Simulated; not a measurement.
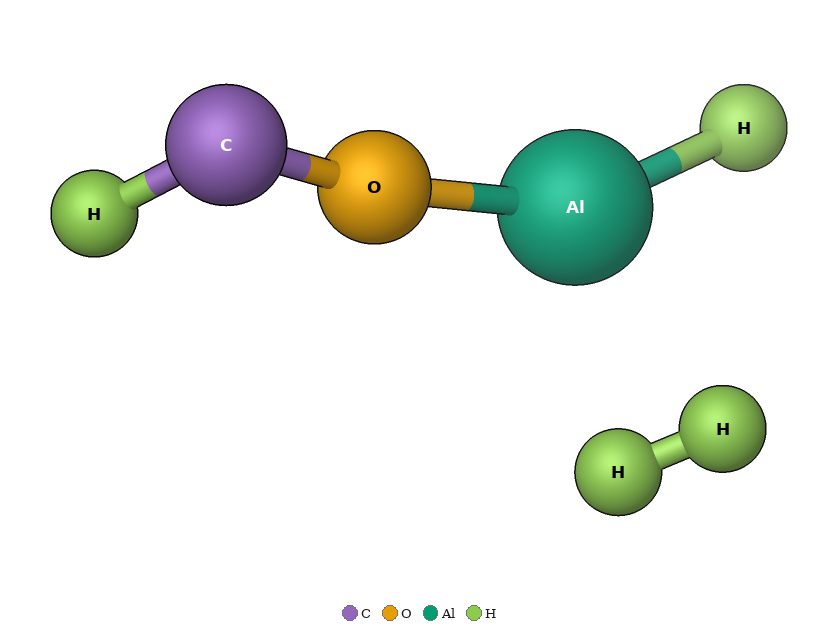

Charge +1, singlet. The geometry was computed by an optimisation with PBE0-D4/def2-TZVP. No frequency run is at hand to confirm it as a minimum. Properties computed with RKS PBE0-D4/def2-TZVPP.

Computed properties:

The species is CH₄AlO⁺.
- HOMO energy (Kohn–Sham orbital): −11.05 eV
- LUMO energy (Kohn–Sham orbital): −7.80 eV
- HOMO–LUMO gap: 3.25 eV
- dispersion correction: −6.5 kJ/mol

Timing: the PBE0-D4/def2-TZVPP run behind this (7 atoms in its input) took 1.8 s of wall time on 2 threads of Arm Neoverse V2. The host was shared with other jobs. The program was a development build.
